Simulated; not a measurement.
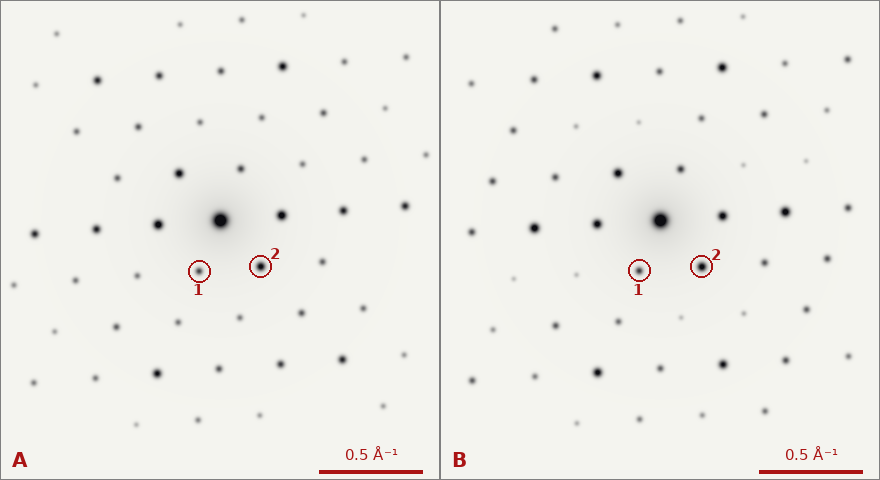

Kinematic electron diffraction patterns (120 kV, B = 0.5 Å², same scale) along [111] of the run's own cell, for the start and the end of one relaxation of Sc3Cl2 with DFT PBE, scalar-relativistic, plane waves, PAW. k mesh 12×12×6. The start is a generated model structure, and the relaxation ends in the nearest stationary point of its symmetry, not necessarily the ground state. Spot 1 is -1 1 0 and spot 2 is -1 0 1 in both.

Start structure:

```yaml
crystal:
  lattice:
    - [4.30208, 0.00000, 0.00000]
    - [-2.15104, 3.72571, 0.00000]
    - [0.00000, 0.00000, 6.69334]
  atoms:
    - { symbol: Sc, position: [0.00000, 0.00000, 0.00000] }
    - { symbol: Sc, position: [0.33333, 0.66667, 0.64500] }
    - { symbol: Sc, position: [0.66667, 0.33333, 0.35500] }
    - { symbol: Cl, position: [0.33333, 0.66667, 0.24500] }
    - { symbol: Cl, position: [0.66667, 0.33333, 0.75500] }
```

### Which pattern belongs to the start structure, and which to the relaxed one?

B is the start: its cell gives d(1) = 3.726 Å, d(2) = 3.255 Å and an angle of 64.1°. A is the relaxed structure, with d(1) = 3.700 Å (-0.7 %), d(2) = 3.305 Å (+1.5 %) and 63.5°.

### Name reflections whose intensity changes strongly on relaxation.

1 2 -3 fades out of sight; 2 0 -2 goes from 0.76 to 12 % of the strongest spot; 0 2 -2 goes from 100 to 40 % of the strongest spot; 3 -1 -2 goes from 54 to 22 % of the strongest spot.

### Summarise the relaxation behind the change.

The volume changed by +8.3 % to 23.24 Å³ an atom; with the mean shift removed, the atoms moved by up to 0.45 Å relative to the cell; the space group stayed P-3m1 (No. 164); the free energy fell by 48 meV an atom. Relaxed cell: a = 4.273 Å, b = 4.273 Å, c = 7.349 Å, α = 90.00°, β = 90.00°, γ = 120.00°.

Cost: the PBE cell relaxation behind this (5 atoms in its input) took 4.8 min (wall time) on one thread of Arm Neoverse V1, with a peak memory of 0.51 GiB. The command was `dft run input.yaml --threads 1 --pin off --max-ram 2560MiB --backend cpu --events-out ev --progress --plain --runs-dir out`. The host was shared, and the program was a development build.
